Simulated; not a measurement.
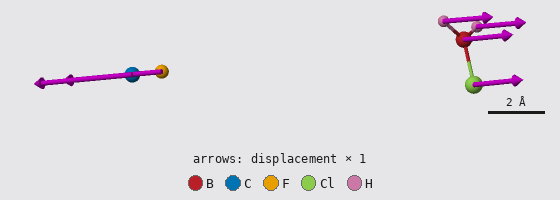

This is a relaxation of CH2BClF (charge +1). The starting structure is drawn; purple arrows show the displacements, at their true length. The two geometries are superimposed by the best rigid fit.

The picture is a ball-and-stick view, seen at a tilt.



Theory: RKS PBE0-D4/def2-TZVP. Set-up: force threshold 0.005 eV/Å; at most 200 steps.

**What did the optimiser do to the structure, and how much energy did it gain?**

The energy falls by 2.09 kcal/mol in 25 geometry steps. The largest force component goes from 1.7 to 0.0045 eV/Å. The forces were under the threshold at step 16 (counted from 0), but the run went on from there. The largest moves after the best rigid fit, 4.25 Å, are those of C and F atoms. By element the largest moves are F 4.25 Å, C 4.22 Å, H 2.12 Å, B 2.11 Å, Cl 2.11 Å. Near-neighbour distances that change, for instance: C–F 1.206 → 1.175 Å, B–H 1.220 → 1.196 Å, B–Cl 1.722 → 1.717 Å. Cost: 3.8 min on 2 threads of Arm Neoverse V1, on a shared host.

Limits of the set-up: the start holds two separate molecules, 12.8 Å apart at their closest, whose relative position is a soft coordinate.
